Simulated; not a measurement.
**TlB3: a trial structure relaxed**

Aim: relax TlB3 from this start, A15 type (Pm-3n, No. 223), and see where it ends.

Method: DFT PBE, scalar-relativistic, plane waves, PAW.

## Step 1: The starting structure

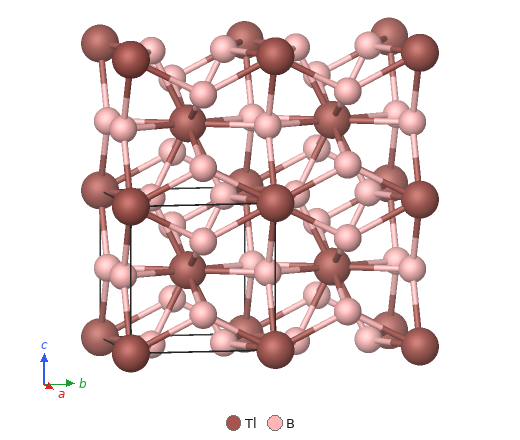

Start, viewed slightly off an axis; thallium brown, boron pink. 1×2×2 cells are drawn. Atoms on the faces are drawn again on the opposite ones.

As a file:

```cif
data_structure
_symmetry_space_group_name_H-M 'P 1'
_symmetry_Int_Tables_number 1
_cell_length_a 4.6502
_cell_length_b 4.6502
_cell_length_c 4.6502
_cell_angle_alpha 90.000
_cell_angle_beta 90.000
_cell_angle_gamma 90.000
_cell_volume 100.56
loop_
_atom_site_label
_atom_site_type_symbol
_atom_site_fract_x
_atom_site_fract_y
_atom_site_fract_z
_atom_site_occupancy
Tl1 Tl 0.00000 0.00000 0.00000 1
Tl2 Tl 0.50000 0.50000 0.50000 1
B1 B 0.00000 0.50000 0.25000 1
B2 B 0.00000 0.50000 0.75000 1
B3 B 0.25000 0.00000 0.50000 1
B4 B 0.75000 0.00000 0.50000 1
B5 B 0.50000 0.75000 0.00000 1
B6 B 0.50000 0.25000 0.00000 1
```

## Step 2: A first look at the start

input.yaml

```yaml
crystal:
  lattice:
    - [4.6501625264, 0.0, 0.0]
    - [0.0, 4.6501625264, 0.0]
    - [0.0, 0.0, 4.6501625264]
  atoms:
    - { symbol: Tl, position: [0.0, 0.0, 0.0] }
    - { symbol: Tl, position: [0.5, 0.5, 0.5] }
    - { symbol: B, position: [0.0, 0.5, 0.25] }
    - { symbol: B, position: [0.0, 0.5, 0.75] }
    - { symbol: B, position: [0.25, 0.0, 0.5] }
    - { symbol: B, position: [0.75, 0.0, 0.5] }
    - { symbol: B, position: [0.5, 0.75, 0.0] }
    - { symbol: B, position: [0.5, 0.25, 0.0] }
basis:
  ecutwfc: 420
kpoints:
  mp_grid: { grid: [4, 4, 4] }
hamiltonian:
  xc: pbe
scf:
  occupations: { method: gaussian, width: 0.1 }
  lower_state_search: "off"
output:
  forces: true
  stress: true
  eigenvalues: true
```

On the command line:

```
> dft run input.yaml --threads 1 --pin off --max-ram 2560MiB --backend cpu --events-out ev --progress --plain --runs-dir out
```

Log, cut to the lines that bear on the results:

```text
Warning: RAYON_NUM_THREADS=1 ignored (pool sized by the plan → 1); use --threads N
[...]
Pseudopotentials: kind: paw
Pseudopotential: Tl, paw, valence charge 13, recommended cutoff 420 eV (normal), Tl.paw
Pseudopotential: B, paw, valence charge 3, recommended cutoff 420 eV (normal), B.paw
Functional definition: PBE
[...]
Crystal: 8 atoms, lattice volume = 100.555 Å³
Basis set: ecut = 420 eV, 1935 PW (Γ), exchange–correlation on 64×64×64 points (8 copies of the dense FFT grid, shifted against one another)
Bands: 30, of which v1, the nominal top of the filled ones, is band 22 counted from 1 (21 counted from 0)
Symmetry: 48 space group operations
Space group: Pm-3n (ITA 223), of the structure as read, at distance tolerance 4.7e-5 Å
k-points: 10 of 64
[...]
SCF iter   1: F=—  HF=-23804.578900 eV  |F-HF|=—  |Δ(HF+E_count)|=         —  Δρ=4.45e-3  dr2=1.71e-2  ethr=1.77e-3  ⟨swp⟩=5.0  Hψ=1206  notcnv=0
[...]
SCF iter   6: F=-23804.574531 eV  HF=-23804.574531 eV  |F-HF|=6.15e-10  |Δ(HF+E_count)|=   3.26e-8  Δρ=2.08e-6  dr2=4.08e-9  ethr=2.27e-10  ⟨swp⟩=5.1  Hψ=888  notcnv=0
[...]
SCF converged after 6 iterations
Free energy (F): -23804.574531 eV
[...]
E sigma→0 (E₀):  -23804.560006 eV
Entropy (-TS):   -0.029050 eV (-3.631 meV/atom)
Fermi energy:    10.391422 eV
[...]
--- Forces (eV/Å), atoms counted from 1 ---
  atom   1  Tl     0.00000000    -0.00000000     0.00000000
  atom   2  Tl     0.00000000    -0.00000000     0.00000000
  atom   3  B      0.00000000     0.00000000     0.00000000
  atom   4  B      0.00000000     0.00000000     0.00000000
  atom   5  B     -0.00000000    -0.00000000     0.00000000
  atom   6  B      0.00000000     0.00000000     0.00000000
  atom   7  B      0.00000000    -0.00000000     0.00000000
  atom   8  B     -0.00000000     0.00000000     0.00000000
[...]
--- Stress (GPa, compression-positive) ---
        3.273346      -0.000000      -0.000000
        0.000000       3.273346       0.000000
       -0.000000       0.000000       3.273346
  P = ⅓ Tr σ = 3.2733 GPa (32.733 kbar)
--- Band table (eV; the first three rows and the last of 10) ---
  k-point 0: bands = ["-2.5181", "-1.8238", "-1.8238", "-1.3968", "-1.3968", "-1.3968", "-1.3140", "-1.3140", "-1.1169", "-1.1169", "-1.1169", "3.6466", "4.4828", "4.4828", "4.4828", "5.0533", "5.0533", "8.8095", "8.8095", "9.5848", "9.5848", "9.5848", "10.7491", "10.7491", "10.7491", [...]
[...]
```

Wall time 1.6 s (1 thread of Arm Neoverse V2, shared host); peak memory 0.32 GiB.

Read-out: pressure 3.3 GPa, largest force 0.00 eV/Å, gap on this mesh none (metal). By this gap the next run takes a mesh of 8×8×8.

## Step 3: The relaxation

input.yaml, as its differences from that of step 2:

```diff
@@ -17,3 +17,3 @@
 kpoints:
-  mp_grid: { grid: [4, 4, 4] }
+  mp_grid: { grid: [8, 8, 8] }
 hamiltonian:
@@ -22,3 +22,2 @@
   occupations: { method: gaussian, width: 0.1 }
-  lower_state_search: "off"
 output:
@@ -27 +26,6 @@
   eigenvalues: true
+relax:
+  adjacent_minimum: "off"
+  f_tol: 0.01
+  max_steps: 80
+  cell: { stress_tol: 0.05 }
```

On the command line:

```
> dft run input.yaml --threads 1 --pin off --max-ram 2560MiB --backend cpu --events-out ev --progress --plain --runs-dir out
```

Log:

```text
Warning: RAYON_NUM_THREADS=1 ignored (pool sized by the plan → 1); use --threads N
Engine: dft, aarch64-unknown-linux-gnu
Pseudopotentials: kind: paw
Pseudopotential: Tl, paw, valence charge 13, recommended cutoff 420 eV (normal), Tl.paw
Pseudopotential: B, paw, valence charge 3, recommended cutoff 420 eV (normal), B.paw
Functional definition: PBE
  parameter kappa = 0.804
  parameter beta = 0.06672455060314922
  exchange = pbe_x(kappa = kappa, mu = beta*pi^2/3)
  correlation = pbe_c(beta = beta)
Crystal: 8 atoms, lattice volume = 100.555 Å³
Basis set: ecut = 420 eV, 1935 PW (Γ), exchange–correlation on 64×64×64 points (8 copies of the dense FFT grid, shifted against one another)
Bands: 30, of which v1, the nominal top of the filled ones, is band 22 counted from 1 (21 counted from 0)
Symmetry: 48 space group operations
Space group: Pm-3n (ITA 223), of the structure as read, at distance tolerance 4.7e-5 Å
k-points: 35 of 512
Non-local potential: Tl, projectors of the file, l = 0: 2, l = 1: 2, l = 2: 2, l = 3: 1
Non-local potential: B, projectors of the file, l = 0: 2, l = 1: 2, l = 2: 1
PAW form: soft (Blöchl's): semilocal exchange-correlation on the pseudo side does not see the compensation charge
PAW one-centre angular grid: Tl, 590 points (default); XC on 64 Gauss nodes
PAW one-centre angular grid: B, 110 points (default); XC on 64 Gauss nodes
Initial density: superposition of atomic densities (neutral atoms: chi_scale 0, normalization atom), corrected by the library's trained network
Initial wavefunctions: pseudopotential atomic-orbital guess
Functional: x = pbe(κ = 0.804, μ = 0.2195149727645171), c = pbe(β = 0.06672455060314922)
SCF iter   1: F=—  HF=-23804.429239 eV  |F-HF|=—  |Δ(HF+E_count)|=         —  Δρ=4.03e-3  dr2=1.21e-2  ethr=1.77e-3  ⟨swp⟩=5.0  Hψ=4188  notcnv=0
preconditioner: auto → Kerker (q_TF=auto, 2.377 Å⁻¹)  [metal: Δε(μ)=0.010 eV  Ē_g=10.224 eV  σ=0.100 eV  W_gap=0.06  n_scr=26 (ndim 8)  ℏωp=24.6 eV  f_vac=0.000  D(μ)=4.11/eV (n_scr^D=32)]
SCF iter   2: F=—  HF=-23804.427735 eV  |F-HF|=—  |Δ(HF+E_count)|=   1.50e-3  Δρ=2.16e-3  dr2=3.41e-3  ethr=2.75e-5  ⟨swp⟩=2.2  Hψ=1826  notcnv=0
SCF iter   3: F=—  HF=-23804.427083 eV  |F-HF|=—  |Δ(HF+E_count)|=   6.52e-4  Δρ=3.36e-4  dr2=9.61e-5  ethr=7.75e-6  ⟨swp⟩=2.1  Hψ=1727  notcnv=0
SCF iter   4: F=—  HF=-23804.427081 eV  |F-HF|=—  |Δ(HF+E_count)|=   1.46e-6  Δρ=7.20e-5  dr2=4.36e-6  ethr=2.18e-7  ⟨swp⟩=2.1  Hψ=1711  notcnv=0
SCF iter   5: F=—  HF=-23804.427081 eV  |F-HF|=—  |Δ(HF+E_count)|=   6.01e-7  Δρ=1.27e-5  dr2=1.01e-7  ethr=9.90e-9  ⟨swp⟩=2.8  Hψ=1789  notcnv=0
SCF iter   6: F=-23804.427081 eV  HF=-23804.427081 eV  |F-HF|=1.10e-9  |Δ(HF+E_count)|=   4.37e-8  Δρ=2.20e-6  dr2=3.31e-9  ethr=2.27e-10  ⟨swp⟩=6.2  Hψ=3480  notcnv=0
SCF 1 converged in 6 iterations: F = -23804.427081 eV  dr2 = 3.31e-9
relax step   1: F+E_penalty+E_count = -23804.42708076 eV  Δ(F+E_penalty+E_count) = +0.000e0 eV  max|allowed force component| = 1.850e-17 eV/Å  Δτ_max = 0.0000 Å  P = +2.882 GPa  Ω = 100.555 Å³  (6 SCF iters, dr2 threshold 1.00e-7 eV, accepted)
Crystal: 8 atoms, lattice volume = 105.158 Å³
Basis set: ecut = 420 eV, 2103 PW (Γ), exchange–correlation on 64×64×64 points (8 copies of the dense FFT grid, shifted against one another)
Initial density: handed on by an earlier stage of this run
Initial wavefunctions: those handed on with the density
iter 1 solved again at ethr=4.00e-5 eV; its pass at ethr=3.10e-3 eV (dr2=1.76e-2 eV) is discarded
SCF iter   1: F=—  HF=-23804.453638 eV  |F-HF|=—  |Δ(HF+E_count)|=         —  Δρ=2.98e-3  dr2=1.84e-2  ethr=4.00e-5  ⟨swp⟩=1.1  Hψ=5368  notcnv=0
preconditioner: auto → Kerker (q_TF=auto, 2.360 Å⁻¹)  [metal: Δε(μ)=0.039 eV  Ē_g=10.053 eV  σ=0.100 eV  W_gap=0.21  n_scr=26 (ndim 8)  ℏωp=24.0 eV  f_vac=0.000  D(μ)=4.61/eV (n_scr^D=32)]
SCF iter   2: F=—  HF=-23804.448558 eV  |F-HF|=—  |Δ(HF+E_count)|=   5.08e-3  Δρ=1.68e-3  dr2=5.34e-3  ethr=4.00e-5  ⟨swp⟩=1.9  Hψ=1423  notcnv=0
SCF iter   3: F=—  HF=-23804.446560 eV  |F-HF|=—  |Δ(HF+E_count)|=   2.00e-3  Δρ=2.42e-4  dr2=1.12e-4  ethr=1.21e-5  ⟨swp⟩=2.0  Hψ=1463  notcnv=0
SCF iter   4: F=—  HF=-23804.446553 eV  |F-HF|=—  |Δ(HF+E_count)|=   7.48e-6  Δρ=6.17e-5  dr2=3.82e-6  ethr=2.54e-7  ⟨swp⟩=2.1  Hψ=1493  notcnv=0
SCF iter   5: F=-23804.446552 eV  HF=-23804.446552 eV  |F-HF|=4.13e-9  |Δ(HF+E_count)|=   5.64e-7  Δρ=1.06e-5  dr2=1.09e-7  ethr=1.82e-9  ⟨swp⟩=5.6  Hψ=4550  notcnv=0
SCF 2 converged in 5 iterations: F = -23804.446552 eV  dr2 = 1.09e-7
relax step   2: F+E_penalty+E_count = -23804.44655236 eV  Δ(F+E_penalty+E_count) = -1.947e-2 eV  max|allowed force component| = 1.235e-16 eV/Å  Δτ_max = 0.0000 Å  P = -1.052 GPa  Ω = 105.158 Å³  energy of the carried Pulay correction = -4.323e-3 eV  (5 SCF iters, dr2 threshold 8.00e-7 eV, accepted)
Crystal: 8 atoms, lattice volume = 103.887 Å³
Basis set: ecut = 420 eV, 2007 PW (Γ), exchange–correlation on 64×64×64 points (8 copies of the dense FFT grid, shifted against one another)
iter 1 solved again at ethr=2.78e-6 eV; its pass at ethr=3.10e-3 eV (dr2=1.22e-3 eV) is discarded
SCF iter   1: F=—  HF=-23804.452664 eV  |F-HF|=—  |Δ(HF+E_count)|=         —  Δρ=7.79e-4  dr2=1.22e-3  ethr=2.78e-6  ⟨swp⟩=2.1  Hψ=4934  notcnv=0
preconditioner: auto → Kerker (q_TF=auto, 2.364 Å⁻¹)  [metal: Δε(μ)=0.004 eV  Ē_g=10.031 eV  σ=0.100 eV  W_gap=0.02  n_scr=26 (ndim 8)  ℏωp=24.2 eV  f_vac=0.000  D(μ)=4.45/eV (n_scr^D=32)]
SCF iter   2: F=—  HF=-23804.452323 eV  |F-HF|=—  |Δ(HF+E_count)|=   3.40e-4  Δρ=4.39e-4  dr2=3.53e-4  ethr=2.78e-6  ⟨swp⟩=1.9  Hψ=1403  notcnv=0
SCF iter   3: F=—  HF=-23804.452216 eV  |F-HF|=—  |Δ(HF+E_count)|=   1.08e-4  Δρ=6.28e-5  dr2=6.82e-6  ethr=8.02e-7  ⟨swp⟩=2.0  Hψ=1476  notcnv=0
SCF iter   4: F=-23804.452213 eV  HF=-23804.452213 eV  |F-HF|=5.74e-8  |Δ(HF+E_count)|=   2.42e-6  Δρ=1.46e-5  dr2=2.05e-7  ethr=1.82e-9  ⟨swp⟩=5.5  Hψ=4494  notcnv=0
SCF 3 converged in 4 iterations: F = -23804.452213 eV  dr2 = 2.05e-7
relax step   3: F+E_penalty+E_count = -23804.45221305 eV  Δ(F+E_penalty+E_count) = -5.661e-3 eV  max|allowed force component| = 7.401e-17 eV/Å  Δτ_max = 0.0000 Å  P = -0.068 GPa  Ω = 103.887 Å³  energy of the carried Pulay correction = -3.149e-3 eV  (4 SCF iters, dr2 threshold 8.00e-7 eV, accepted)
Crystal: 8 atoms, lattice volume = 103.804 Å³
iter 1 solved again at ethr=1.45e-8 eV; its pass at ethr=3.10e-3 eV (dr2=6.36e-6 eV) is discarded
SCF iter   1: F=—  HF=-23804.452288 eV  |F-HF|=—  |Δ(HF+E_count)|=         —  Δρ=5.33e-5  dr2=6.43e-6  ethr=1.45e-8  ⟨swp⟩=2.1  Hψ=4727  notcnv=0
preconditioner: auto → Kerker (q_TF=auto, 2.365 Å⁻¹)  [metal: Δε(μ)=0.005 eV  Ē_g=10.051 eV  σ=0.100 eV  W_gap=0.03  n_scr=26 (ndim 8)  ℏωp=24.2 eV  f_vac=0.000  D(μ)=4.46/eV (n_scr^D=32)]
SCF iter   2: F=—  HF=-23804.452309 eV  |F-HF|=—  |Δ(HF+E_count)|=   2.11e-5  Δρ=3.15e-5  dr2=2.00e-6  ethr=1.45e-8  ⟨swp⟩=1.7  Hψ=1334  notcnv=0
SCF iter   3: F=—  HF=-23804.452308 eV  |F-HF|=—  |Δ(HF+E_count)|=   7.18e-7  Δρ=5.40e-6  dr2=4.85e-8  ethr=4.55e-9  ⟨swp⟩=2.1  Hψ=1447  notcnv=0
SCF iter   4: F=-23804.452308 eV  HF=-23804.452308 eV  |F-HF|=2.29e-10  |Δ(HF+E_count)|=   1.47e-8  Δρ=1.33e-6  dr2=1.68e-9  ethr=2.61e-11  ⟨swp⟩=4.0  Hψ=3256  notcnv=0
SCF 4 converged in 4 iterations: F = -23804.452308 eV  dr2 = 1.68e-9
relax step   4: F+E_penalty+E_count = -23804.45230803 eV  Δ(F+E_penalty+E_count) = -9.498e-5 eV  max|allowed force component| = 4.944e-17 eV/Å  Δτ_max = 0.0000 Å  P = -0.001 GPa  Ω = 103.804 Å³  energy of the carried Pulay correction = -3.071e-3 eV  (4 SCF iters, dr2 threshold 1.15e-8 eV, accepted)
Initial wavefunctions: pseudopotential atomic-orbital guess (no wavefunctions were taken with the density)
iter 1 solved again at ethr=8.54e-9 eV; its pass at ethr=3.10e-3 eV (dr2=3.76e-6 eV) is discarded
SCF iter   1: F=—  HF=-23804.455713 eV  |F-HF|=—  |Δ(HF+E_count)|=         —  Δρ=6.99e-5  dr2=7.08e-7  ethr=8.54e-9  ⟨swp⟩=3.1  Hψ=7164  notcnv=0
preconditioner: auto → Kerker (q_TF=auto, 2.365 Å⁻¹)  [metal: Δε(μ)=0.005 eV  Ē_g=10.052 eV  σ=0.100 eV  W_gap=0.03  n_scr=26 (ndim 8)  ℏωp=24.2 eV  f_vac=0.000  D(μ)=4.46/eV (n_scr^D=32)]
SCF iter   2: F=—  HF=-23804.455740 eV  |F-HF|=—  |Δ(HF+E_count)|=   2.66e-5  Δρ=3.70e-5  dr2=1.64e-7  ethr=1.61e-9  ⟨swp⟩=2.1  Hψ=1799  notcnv=0
SCF iter   3: F=—  HF=-23804.455741 eV  |F-HF|=—  |Δ(HF+E_count)|=   1.28e-6  Δρ=5.75e-6  dr2=6.58e-9  ethr=3.72e-10  ⟨swp⟩=2.0  Hψ=1815  notcnv=0
SCF iter   4: F=—  HF=-23804.455741 eV  |F-HF|=—  |Δ(HF+E_count)|=   2.70e-8  Δρ=4.26e-7  dr2=1.24e-10  ethr=1.49e-11  ⟨swp⟩=2.2  Hψ=1667  notcnv=0
SCF iter   5: F=-23804.455741 eV  HF=-23804.455741 eV  |F-HF|=3.64e-12  |Δ(HF+E_count)|=  2.55e-11  Δρ=6.17e-8  dr2=3.49e-12  ethr=1.00e-12  ⟨swp⟩=4.0  Hψ=3237  notcnv=0
SCF 5 converged in 5 iterations: F = -23804.455741 eV  dr2 = 3.49e-12
relax step   5: F+E_penalty+E_count = -23804.45574140 eV  Δ(F+E_penalty+E_count) = -3.433e-3 eV  max|allowed force component| = 6.072e-17 eV/Å  Δτ_max = 0.0000 Å  P = +0.024 GPa  Ω = 103.804 Å³  stress off target by 2.35e-2 GPa  SCF on the basis re-selected at this cell (its energy is not comparable with the rows above)  (5 SCF iters)
basis re-selected at this cell: Δ(F+E_penalty+E_count) = -3.433e-3 eV, ΔP = +0.024 GPa vs the last step (what re-selecting the basis moved, of the pressure what is left beyond the Pulay correction that the steps carried, after the strain that the cell walked since its last selection, with what the two solves' SCF thresholds leave and, on support functions, any second-order correction that the steps lacked; it is no measure of the basis error at this ecutwfc). This SCF's stress stands 2.35e-2 GPa from its target on what of the cell is left free (relax.cell.stress_tol is 5.00e-2 GPa) and its largest allowed force component is 6.07e-17 eV/Å (relax.f_tol is 1.00e-2 eV/Å): within both
SCF converged after 5 iterations
Free energy (F): -23804.455741 eV
Harris-Foulkes:  -23804.455741 eV  (|F-HF|=3.64e-12)
Internal energy: -23804.433461 eV  (E = F + TS)
E sigma→0 (E₀):  -23804.444601 eV
Entropy (-TS):   -0.022280 eV (-2.785 meV/atom)
Fermi energy:    10.011133 eV
--- Per-component energies (eV) ---
  E_band       = 91.040285
  E_kinetic    = 902.374593
  E_local      = -1884.534280  (includes V_loc(G=0)·N_el)
  E_nonlocal   = 723.784722
  E_hartree    = 706.812257
  E_xc         = -634.062560
  E_vxc        = -488.077756  (∫ρ·V_xc dr)
  E_paw        = -20808.661808  (= ΣΔE_a)
  E_vpaw       = -576.131659  (= ΣTr[D̂ρ^β])
  E_aug_tail   = 0.000067  (compensation charges beyond the density's cutoff)
  E_ewald      = -2810.146451
  E_smearing   = -0.022280  (= −TS)
  E_closure    = 0.000000  (closes the sum)
  Σ components = -23804.455741   (vs F -23804.455741, Δ=0.00e0)
--- Forces (eV/Å), atoms counted from 1 ---
  atom   1  Tl     0.00000000    -0.00000000     0.00000000
  atom   2  Tl     0.00000000     0.00000000    -0.00000000
  atom   3  B     -0.00000000    -0.00000000     0.00000000
  atom   4  B      0.00000000     0.00000000    -0.00000000
  atom   5  B     -0.00000000     0.00000000     0.00000000
  atom   6  B      0.00000000    -0.00000000    -0.00000000
  atom   7  B      0.00000000     0.00000000     0.00000000
  atom   8  B     -0.00000000     0.00000000    -0.00000000
  max |Σ_I F_I| component: 4.63e-17 eV/Å
--- Stress (GPa, compression-positive) ---
        0.023533       0.000000       0.000000
        0.000000       0.023533      -0.000000
        0.000000      -0.000000       0.023533
  P = ⅓ Tr σ = 0.0235 GPa (0.235 kbar)
--- Band table (eV; the first three rows and the last of 35) ---
  k-point 0: bands = ["-2.6907", "-2.1632", "-2.1632", "-1.7783", "-1.7783", "-1.7783", "-1.7012", "-1.7012", "-1.5251", "-1.5251", "-1.5251", "3.3007", "4.1882", "4.1882", "4.1882", "4.6035", "4.6035", "8.3741", "8.3741", "9.0953", "9.0953", "9.0953", "10.3182", "10.3182", "10.3182", "11.3683", "11.3683", "11.3683", "11.4770", "12.8315"]
  k-point 1: bands = ["-2.5888", "-2.1447", "-2.1335", "-1.7757", "-1.7757", "-1.7683", "-1.7178", "-1.6914", "-1.5437", "-1.5437", "-1.5344", "2.4726", "3.9389", "4.3190", "4.3190", "4.6574", "5.8849", "7.6728", "7.9139", "8.8861", "8.8861", "9.8819", "9.8819", "9.9139", "9.9153", "11.4243", "12.0772", "12.0772", "12.5140", "12.6115"]
  k-point 2: bands = ["-2.3015", "-2.0925", "-2.0569", "-1.7657", "-1.7657", "-1.7654", "-1.7401", "-1.6508", "-1.5917", "-1.5917", "-1.5610", "1.2218", "4.0954", "4.7001", "4.7001", "4.8220", "6.7441", "6.8858", "7.7249", "8.0362", "8.0362", "9.8397", "9.9120", "9.9120", "10.8773", "11.5939", "12.3450", "12.8784", "12.8784", "13.1317"]
  k-point 34: bands = ["-1.8001", "-1.8001", "-1.8001", "-1.8001", "-1.8001", "-1.8001", "-1.6551", "-1.6551", "-1.6551", "-1.6551", "1.8565", "1.8565", "2.6342", "2.6342", "2.6342", "2.6342", "2.6342", "2.6342", "11.9526", "11.9526", "11.9526", "11.9526", "11.9526", "11.9526", "13.3257", "13.3257", "13.3257", "13.3257", "13.3257", "13.3257"]
--- Relaxed structure (4 steps of the walk, 4 accepted, 1 SCFs on fresh bases) ---
  F+E_penalty+E_count = -23804.45574140 eV   max|allowed force component| = 6.072e-17 eV/Å   (the final SCF, on the basis selected at the relaxed cell)
  cell:  # Å, volume = 103.8036 Å³
    - [4.699706548508735, 1.1836444449879886e-33, 1.6651269310847974e-33]
    - [7.984584561105416e-34, 4.699706548508735, 0.0]
    - [1.6651269310847974e-33, 0.0, 4.699706548508735]
  atoms:
    - { symbol: Tl, position: [-2.7536783332325162e-36, 2.9120906730879986e-36, -7.549864708005902e-37] }
    - { symbol: Tl, position: [0.5, 0.5, 0.5] }
    - { symbol: B, position: [-6.660396272093968e-35, 0.5, 0.25] }
    - { symbol: B, position: [-8.040942961557912e-35, 0.5, 0.7500000000000001] }
    - { symbol: B, position: [0.25, 3.828859959060142e-35, 0.5] }
    - { symbol: B, position: [0.7500000000000001, 5.554543320890068e-35, 0.5] }
    - { symbol: B, position: [0.5, 0.7500000000000001, 9.706968910293246e-37] }
    - { symbol: B, position: [0.5, 0.25, 7.873430338349004e-36] }
```

Run time: 25 s. Hardware: 1 thread of Arm Neoverse V2, shared host; peak memory 0.38 GiB.

The steps of the relaxation:

```
step  energy from step 1 (eV/cell)  largest force component (eV/Å)  pressure (GPa)  volume (Å³)
   1                        0.0000                          0.0000            2.88       100.56
   2                       -0.0195                          0.0000           -1.05       105.16
   3                       -0.0251                          0.0000           -0.07       103.89
   4                       -0.0252                          0.0000            0.00       103.80
   5                       -0.0287                          0.0000            0.02       103.80
```

Step 1 is the start. Step 5 repeats the geometry before it on a plane-wave basis chosen anew for that cell, so its energy need not be comparable with the rows above.

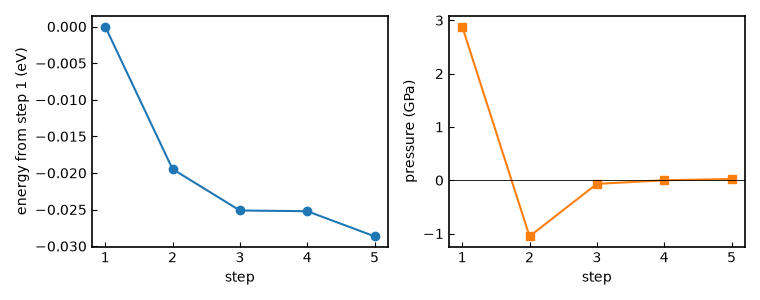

Energy and pressure along the relaxation.

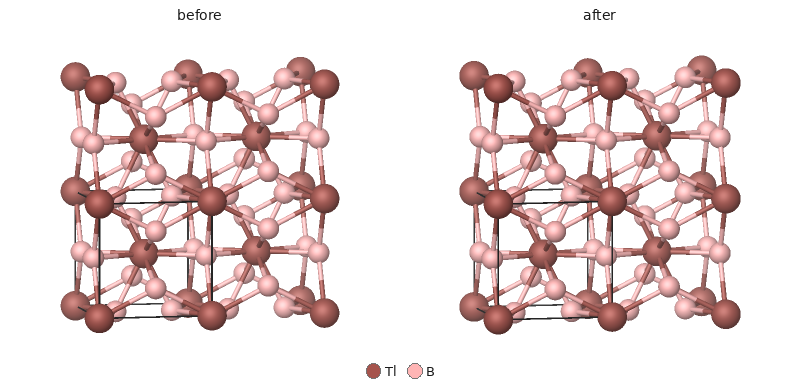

The structure before (left) and after (right) the relaxation, drawn at the same scale. The change is too small to see at this scale.

|  | before | after | change |
| --- | --- | --- | --- |
| a (Å) | 4.650 | 4.700 | +1.1 % |
| b (Å) | 4.650 | 4.700 | +1.1 % |
| c (Å) | 4.650 | 4.700 | +1.1 % |
| volume (Å³/atom) | 12.57 | 12.98 | +3.2 % |
| shortest distance (Å) | 2.325 | 2.350 | +1.1 % |
| space group (0.01 Å) | Pm-3n | Pm-3n | same |

Forces and stress were held to the start's 48 operations: a distortion of lower symmetry was not tested.

(Continued in part 2 of 2.)
